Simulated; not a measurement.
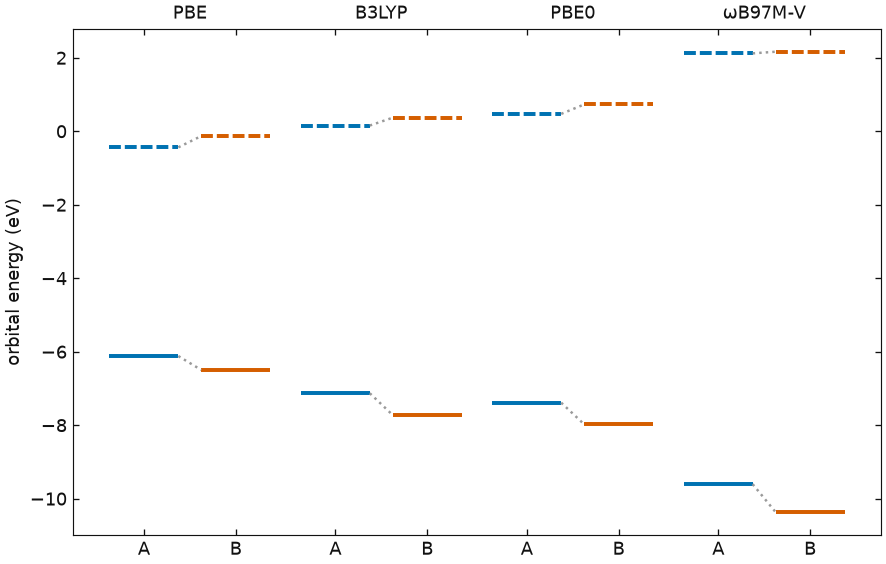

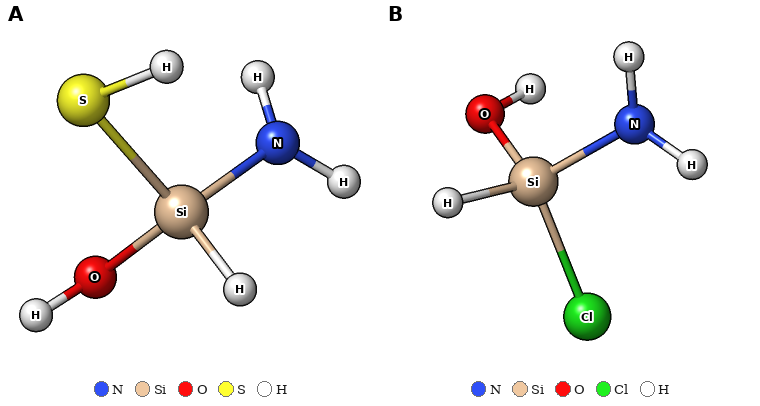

One change: A, SiNH₅SO (SMILES N[Si@H](O)S), becomes B, SiNH₄OCl (SMILES N[Si@@H](O)Cl). SH on Si is replaced by Cl. HOMO (solid) and LUMO (dashed) computed in def2-TZVPP at PBE0-D4/def2-TZVP geometries, both minima by their frequencies, gas phase. Empty levels above zero depend strongly on the basis.

What does the change do to HOMO and LUMO?

Answer. PBE: the HOMO falls by 0.38 eV, the LUMO rises by 0.31 eV, and the separation goes from 5.68 to 6.37 eV. B3LYP: the HOMO falls by 0.59 eV, the LUMO rises by 0.21 eV, and the separation goes from 7.29 to 8.09 eV. PBE0: the HOMO falls by 0.59 eV, the LUMO rises by 0.26 eV, and the separation goes from 7.86 to 8.71 eV. ωB97M-V: the HOMO falls by 0.76 eV, the LUMO rises by 0.04 eV, and the separation goes from 11.73 to 12.53 eV.

Do the functionals agree on the effect?

Answer. They agree on the direction for both levels; the HOMO shift lies between −0.76 and −0.38 eV and the LUMO shift between 0.04 and 0.31 eV, while the separations themselves differ by up to 6.2 eV between functionals.
